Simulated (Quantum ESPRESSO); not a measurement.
# PtS₂: electron bands

A single layer of PtS₂ with a hexagonal cell, 2.5 Å from its lowest to its highest nuclei, a = 3.574 Å in the plane. These bands were calculated in Quantum ESPRESSO with the PBE functional (a plane-wave cutoff of 1034 eV). Dots are the computed points. Zero is the top of the valence band.

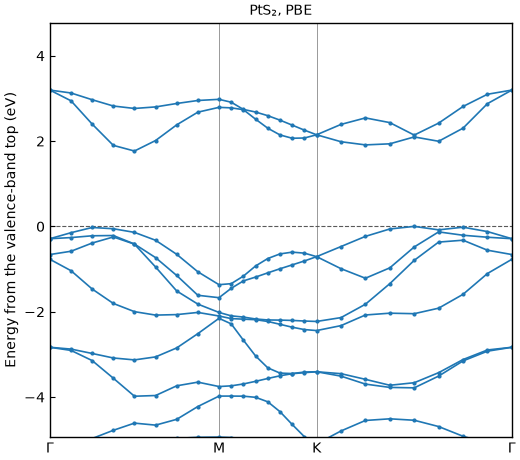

**Where on the path does the valence band peak?** Between Γ and K (about 50 % of the way from Γ).

**Where does the lowest empty state lie?** Between Γ and M (about 50 % of the way from Γ).

**Is the gap on this path direct, and how large is it?** Indirect, 1.77 eV; the smallest vertical gap is 1.91 eV.

Gaps from PBE tend to fall short of measured ones, often by a third or more. Spin–orbit coupling is left out.

Wall times in the study that this comes from, which may hold more runs than are used here (Quantum ESPRESSO's pw.x, PBE, PtS2, 3 atoms, cutoff 76 Ry), all on 4 MPI ranks of Arm Neoverse V1, shared host:

| run | k-mesh | wall time |
| --- | --- | --- |
| SCF | 12×12×1 | 26 s |
| bands at fixed density | – | 14 s |

Each time is that of one step. Some steps read the files of earlier runs, which need not all be listed here.

[This study's Quantum ESPRESSO runs used version 7.5.]
